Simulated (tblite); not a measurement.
Saddle-point search of C₆H₉N₃

The run: saddle-point search of C₆H₉N₃, SMILES Cc1n[nH]nc1C1CC1. Method and program: GFN2-xTB saddle search (eigenvector following) and harmonic vibrations, gas phase (tblite 0.8.0).

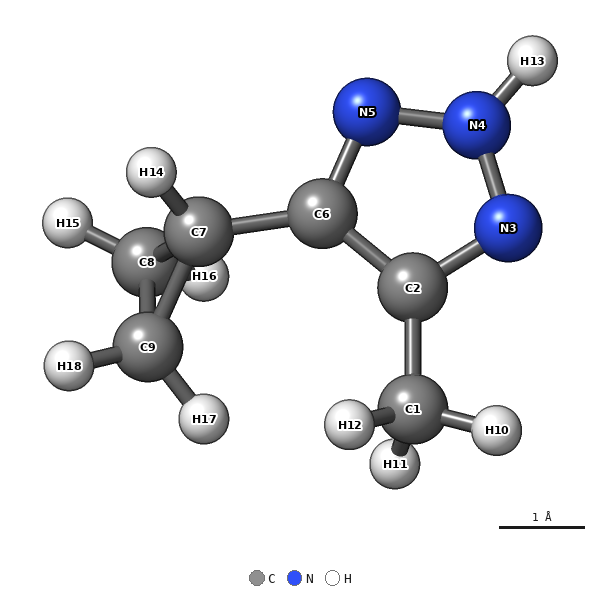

Figure 1. The structure as given in the input (ball-and-stick view, seen at a tilt; atoms are numbered from 1 in the order of the input).

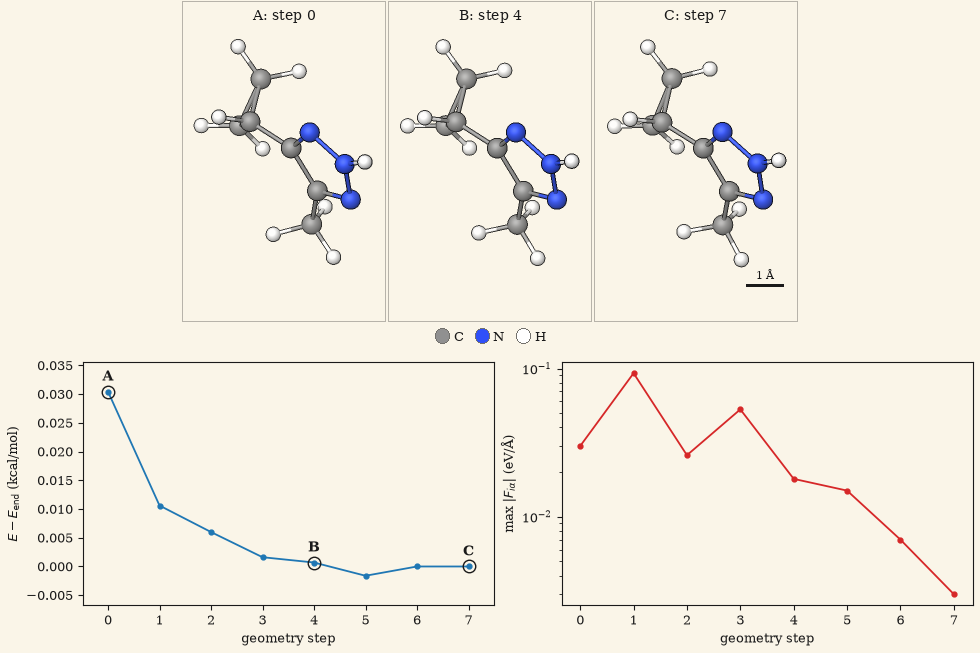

Figure 2. Frames of the saddle-point search (ball-and-stick view, seen at a tilt) above the curves, on which the letters mark them (steps are counted from 0).

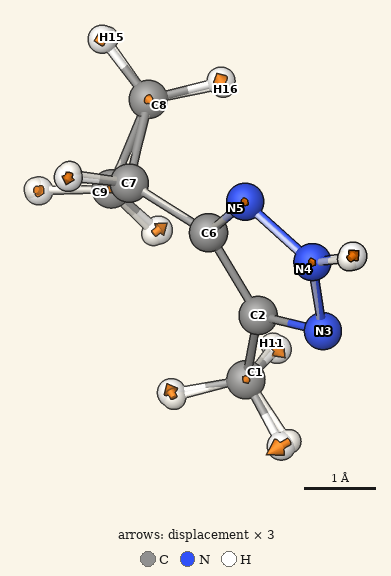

Figure 3. Start (faint) and end (solid) with the displacements as orange arrows, magnified 3 times (ball-and-stick view, seen at a tilt). The two geometries are laid on each other by the best rigid fit. The energy falls by 0.03 kcal/mol in 7 geometry steps. The largest force component goes from 0.03 to 0.003 eV/Å. The atom that moves furthest after the best rigid fit is H10 (0.14 Å). Largest moves by element: H 0.14 Å, C 0.04 Å, N 0.03 Å. (Atoms are counted from 1 in the order of the input.)

The input and output of the run follow.

Input file:
```
{"job": {"xc": "GFN2-xTB", "basis": "xTB", "kind": "saddle"}, "charge": 0, "multiplicity": 1}
C      1.773732    -0.994831    -0.728893
C      1.326447     0.291335    -0.137563
N      2.126842     1.348764    -0.104892
N      1.431272     2.282692     0.503397
N      0.227441     1.921127     0.883552
C      0.111994     0.654959     0.494169
C     -1.119545    -0.104485     0.765368
C     -2.259627    -0.037894    -0.218215
C     -1.505092    -1.314767    -0.028116
H      2.841080    -0.934336    -0.922502
H      1.262695    -1.190916    -1.671196
H      1.574893    -1.818442    -0.045602
H      1.806191     3.199301     0.691015
H     -1.391253    -0.092459     1.814846
H     -3.265002     0.042028     0.165390
H     -2.096598     0.513456    -1.132071
H     -0.855882    -1.640180    -0.823847
H     -1.989588    -2.125353     0.495161
```

The first line tells a small driver script what to run in tblite; the rest is the geometry in Å.

Launched with:
```bash
OMP_NUM_THREADS=1 python <driver script> task.json out
```

The program's output:
```
step      E/eV     max force
  0    -711.89580   0.0341
  1    -711.89666   0.0976
  2    -711.89686   0.0262
  3    -711.89705   0.0565
  4    -711.89709   0.0180
  5    -711.89719   0.0161
  6    -711.89712   0.0071
  7    -711.89712   0.0036
lowest wavenumbers (cm-1): -38.6 147.5 165.8 180.9 257.5 291.2
```

Trajectory as extended XYZ (Å, eV, eV/Å), 6 of the 8 frames kept, from step=0 to step=7:
```
18
Properties=species:S:1:pos:R:3:forces:R:3 step=0 energy=-711.89580
C     1.7737   -0.9948   -0.7289   -0.0040  -0.0010  -0.0020
C     1.3264    0.2913   -0.1376    0.0120  -0.0040   0.0150
N     2.1268    1.3488   -0.1049    0.0010   0.0120  -0.0010
N     1.4313    2.2827    0.5034    0.0040  -0.0190   0.0080
N     0.2274    1.9211    0.8836    0.0150  -0.0060   0.0300
C     0.1120    0.6550    0.4942    0.0050   0.0080  -0.0010
C    -1.1195   -0.1045    0.7654    0.0010  -0.0020  -0.0090
C    -2.2596   -0.0379   -0.2182    0.0010  -0.0010  -0.0050
C    -1.5051   -1.3148   -0.0281    0.0080  -0.0060   0.0040
H     2.8411   -0.9343   -0.9225    0.0140  -0.0110  -0.0020
H     1.2627   -1.1909   -1.6712   -0.0010   0.0110   0.0030
H     1.5749   -1.8184   -0.0456   -0.0110   0.0020  -0.0080
H     1.8062    3.1993    0.6910   -0.0160   0.0140  -0.0210
H    -1.3913   -0.0925    1.8148   -0.0180   0.0240  -0.0050
H    -3.2650    0.0420    0.1654    0.0140  -0.0060   0.0040
H    -2.0966    0.5135   -1.1321   -0.0110  -0.0010   0.0030
H    -0.8559   -1.6402   -0.8238   -0.0130  -0.0090  -0.0150
H    -1.9896   -2.1254    0.4952    0.0000  -0.0030   0.0040
18
Properties=species:S:1:pos:R:3:forces:R:3 step=1 energy=-711.89666
C     1.7808   -1.0033   -0.7102    0.0230  -0.0540  -0.0160
C     1.3353    0.2893   -0.1318    0.0060  -0.0010   0.0040
N     2.1289    1.3523   -0.1119   -0.0010   0.0030   0.0010
N     1.4259    2.2890    0.4839    0.0070   0.0080   0.0030
N     0.2232    1.9254    0.8652    0.0030  -0.0070   0.0040
C     0.1162    0.6543    0.4901    0.0000   0.0050   0.0030
C    -1.1096   -0.1140    0.7642   -0.0090  -0.0020  -0.0070
C    -2.2697   -0.0314   -0.1945    0.0090  -0.0100   0.0000
C    -1.5034   -1.3084   -0.0501   -0.0030   0.0100  -0.0060
H     2.8628   -0.9786   -0.8355   -0.0930  -0.0110   0.0080
H     1.3235   -1.1656   -1.6890    0.0400   0.0040   0.0730
H     1.5068   -1.8298   -0.0531    0.0260   0.0670  -0.0660
H     1.7875    3.2162    0.6462   -0.0090  -0.0140  -0.0080
H    -1.3659   -0.1248    1.8182   -0.0010   0.0040  -0.0140
H    -3.2664    0.0323    0.2147    0.0170  -0.0040  -0.0060
H    -2.1327    0.5420   -1.0994   -0.0030  -0.0110   0.0180
H    -0.8713   -1.6097   -0.8701   -0.0160   0.0050   0.0150
H    -1.9719   -2.1352    0.4631    0.0030   0.0070  -0.0060
18
Properties=species:S:1:pos:R:3:forces:R:3 step=3 energy=-711.89705
C     1.7787   -1.0010   -0.7149    0.0120  -0.0320  -0.0120
C     1.3348    0.2903   -0.1324    0.0030  -0.0020   0.0020
N     2.1293    1.3525   -0.1106    0.0000   0.0020   0.0000
N     1.4277    2.2881    0.4883    0.0010  -0.0030   0.0010
N     0.2251    1.9247    0.8698    0.0020  -0.0020   0.0030
C     0.1165    0.6547    0.4914    0.0000   0.0020   0.0010
C    -1.1106   -0.1118    0.7643   -0.0020   0.0000  -0.0020
C    -2.2674   -0.0344   -0.1984    0.0020  -0.0020   0.0000
C    -1.5028   -1.3105   -0.0441   -0.0010   0.0010  -0.0010
H     2.8597   -0.9780   -0.8391   -0.0530  -0.0070   0.0040
H     1.3227   -1.1592   -1.6939    0.0240   0.0030   0.0450
H     1.5032   -1.8288   -0.0621    0.0150   0.0390  -0.0380
H     1.7895    3.2148    0.6510   -0.0020   0.0010  -0.0020
H    -1.3712   -0.1159    1.8169   -0.0020   0.0030  -0.0040
H    -3.2649    0.0322    0.2075    0.0050  -0.0010  -0.0020
H    -2.1275    0.5334   -1.1059   -0.0010  -0.0030   0.0040
H    -0.8690   -1.6171   -0.8602   -0.0050   0.0000   0.0030
H    -1.9736   -2.1338    0.4723    0.0010   0.0020  -0.0010
18
Properties=species:S:1:pos:R:3:forces:R:3 step=4 energy=-711.89709
C     1.7779   -0.9990   -0.7190   -0.0050   0.0090   0.0030
C     1.3337    0.2904   -0.1326    0.0010   0.0000   0.0020
N     2.1295    1.3516   -0.1075    0.0000   0.0010   0.0000
N     1.4295    2.2859    0.4951    0.0020   0.0010   0.0020
N     0.2267    1.9225    0.8761    0.0020   0.0000   0.0040
C     0.1162    0.6540    0.4933    0.0010   0.0010  -0.0010
C    -1.1130   -0.1098    0.7638    0.0010   0.0000  -0.0010
C    -2.2647   -0.0354   -0.2053   -0.0010   0.0010  -0.0010
C    -1.5041   -1.3121   -0.0395    0.0020  -0.0030   0.0020
H     2.8531   -0.9643   -0.8691    0.0180   0.0000  -0.0010
H     1.3013   -1.1697   -1.6837   -0.0060   0.0020  -0.0140
H     1.5296   -1.8250   -0.0564   -0.0080  -0.0110   0.0080
H     1.7925    3.2116    0.6608   -0.0030   0.0000  -0.0030
H    -1.3791   -0.1071    1.8149   -0.0030   0.0040   0.0020
H    -3.2640    0.0358    0.1950    0.0000  -0.0010   0.0010
H    -2.1187    0.5269   -1.1150   -0.0010   0.0000  -0.0020
H    -0.8670   -1.6254   -0.8501    0.0000  -0.0030  -0.0030
H    -1.9795   -2.1310    0.4793    0.0000  -0.0010   0.0030
18
Properties=species:S:1:pos:R:3:forces:R:3 step=6 energy=-711.89712
C     1.7844   -1.0061   -0.7034    0.0020  -0.0020  -0.0010
C     1.3381    0.2884   -0.1299    0.0010   0.0010   0.0000
N     2.1294    1.3531   -0.1141   -0.0010   0.0000   0.0000
N     1.4236    2.2907    0.4769    0.0010  -0.0010  -0.0010
N     0.2211    1.9264    0.8582    0.0000  -0.0020  -0.0010
C     0.1173    0.6536    0.4883    0.0000   0.0010   0.0010
C    -1.1067   -0.1174    0.7633   -0.0030  -0.0010  -0.0010
C    -2.2733   -0.0287   -0.1862    0.0040  -0.0040   0.0010
C    -1.5044   -1.3054   -0.0583   -0.0020   0.0050  -0.0010
H     2.8660   -0.9910   -0.8099   -0.0070   0.0000   0.0010
H     1.3448   -1.1624   -1.6887    0.0020   0.0000   0.0050
H     1.4927   -1.8306   -0.0561    0.0010   0.0040  -0.0040
H     1.7813    3.2203    0.6319    0.0000  -0.0010   0.0000
H    -1.3569   -0.1369    1.8185    0.0010   0.0000  -0.0060
H    -3.2665    0.0292    0.2311    0.0040  -0.0010  -0.0020
H    -2.1445    0.5524   -1.0868    0.0000  -0.0040   0.0050
H    -0.8783   -1.5983   -0.8855   -0.0040   0.0020   0.0050
H    -1.9679   -2.1374    0.4506    0.0010   0.0030  -0.0020
18
Properties=species:S:1:pos:R:3:forces:R:3 step=7 energy=-711.89712
C     1.7862   -1.0080   -0.6992    0.0010  -0.0010  -0.0010
C     1.3390    0.2877   -0.1292    0.0000   0.0000   0.0000
N     2.1292    1.3532   -0.1155    0.0000   0.0000   0.0000
N     1.4220    2.2916    0.4725    0.0000   0.0000   0.0000
N     0.2196    1.9271    0.8538    0.0000  -0.0010   0.0000
C     0.1174    0.6533    0.4871    0.0000   0.0010   0.0000
C    -1.1054   -0.1193    0.7630   -0.0020  -0.0010   0.0000
C    -2.2753   -0.0268   -0.1818    0.0020  -0.0020   0.0000
C    -1.5048   -1.3034   -0.0633   -0.0010   0.0020   0.0000
H     2.8683   -0.9951   -0.7996   -0.0030   0.0000   0.0000
H     1.3520   -1.1639   -1.6869    0.0010   0.0000   0.0020
H     1.4890   -1.8314   -0.0533    0.0000   0.0010  -0.0010
H     1.7787    3.2220    0.6255    0.0000   0.0000   0.0000
H    -1.3516   -0.1447    1.8190    0.0010   0.0000  -0.0030
H    -3.2671    0.0279    0.2392    0.0020   0.0000  -0.0010
H    -2.1501    0.5592   -1.0797    0.0000  -0.0020   0.0030
H    -0.8812   -1.5911   -0.8941   -0.0020   0.0010   0.0020
H    -1.9659   -2.1385    0.4425    0.0000   0.0010  -0.0010
```

Key numbers:

- outcome: converged
- total energy: −711.8971 eV
- point group: C1
- hardware: 1 CPU thread, shared host
- wall time: 3.4 s
- peak memory: 0.2 GiB

Hardware: one thread of Arm Neoverse V2. The machine was shared with other jobs.
